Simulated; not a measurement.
# Heat capacity of ZrSeS from its phonons

A single layer of ZrSeS with a hexagonal cell, 3.0 Å from its lowest to its highest nuclei, a = 3.656 Å in the plane. The phonons behind the curve were computed with LDA by linear response on a 3 × 3 × 1 mesh of wavevectors (a plane-wave cutoff of 420 eV and 12 × 12 × 1 k-points).

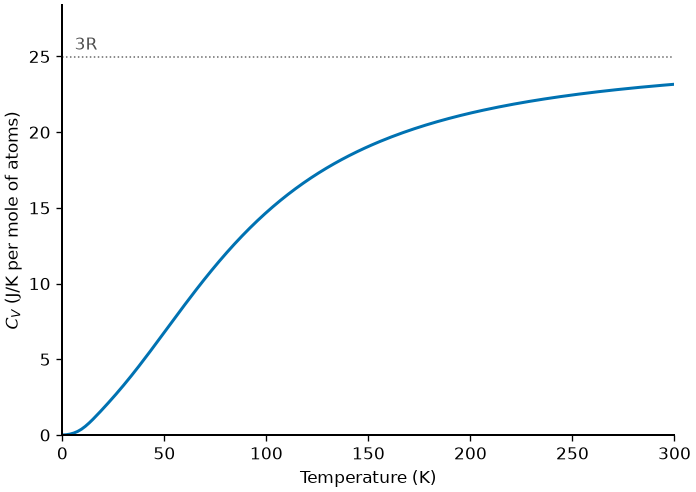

At 300 K the heat capacity is 23.1 J/K per mole of atoms, 93 % of the classical 3R = 24.9. It passes half of the classical value at 83 K. The highest phonon frequency is 324 cm⁻¹, which corresponds to 466 K: far below that temperature the stiffest modes are hardly excited. All of this is harmonic, at constant volume.

Cost of the run (DFPT phonons, LDA, ZrSeS, 3 atoms, k-mesh 12×12×1, cutoff 420 eV, q-mesh 3×3×1): 3.3 min of wall time on 8 threads of Arm Neoverse V1, shared host.
